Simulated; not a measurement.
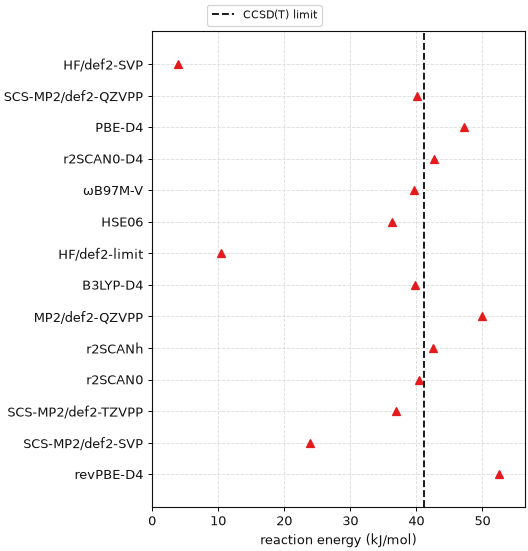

Electronic reaction energy of SiH₃S₂Cl (S[SiH](S)Cl) + H₂ ([H][H]) → SiH₃SCl (S[SiH2]Cl) + H₂S (S) (SMILES in brackets) at several levels (functionals in def2-TZVPP unless a basis is named), isolated molecules at PBE0-D4 triple-zeta geometries, minima by their frequencies, no zero-point or thermal terms. The line is frozen-core CCSD(T) at the basis limit (MP2 extrapolated from triple and quadruple zeta, plus CCSD(T) less MP2 in a smaller set). No dispersion term is added to HSE06, r2SCANh and r2SCAN0. The distance of HF/def2-SVP, SCS-MP2/def2-QZVPP, MP2/def2-QZVPP, SCS-MP2/def2-TZVPP and SCS-MP2/def2-SVP to the limit includes basis error. The limit lies 6.2 kJ/mol from CCSD(T)/def2-TZVPP, so the line itself is uncertain by a part of that.

What range do the values span, the line included?

Answer. From 3.9 kJ/mol (HF/def2-SVP) to 52.5 kJ/mol (revPBE-D4).

Give the values.

Answer.
| level | kJ/mol | less CCSD(T) limit |
| --- | --- | --- |
| HF/def2-SVP | 3.9 | −37.2 |
| SCS-MP2/def2-QZVPP | 40.0 | −1.1 |
| PBE-D4 | 47.2 | 6.0 |
| r2SCAN0-D4 | 42.7 | 1.6 |
| ωB97M-V | 39.6 | −1.5 |
| HSE06 | 36.4 | −4.7 |
| HF/def2-limit | 10.5 | −30.6 |
| B3LYP-D4 | 39.8 | −1.3 |
| MP2/def2-QZVPP | 49.9 | 8.8 |
| r2SCANh | 42.6 | 1.5 |
| r2SCAN0 | 40.3 | −0.8 |
| SCS-MP2/def2-TZVPP | 36.9 | −4.2 |
| SCS-MP2/def2-SVP | 24.0 | −17.1 |
| revPBE-D4 | 52.5 | 11.4 |
| CCSD(T) limit | 41.1 | 0.0 |
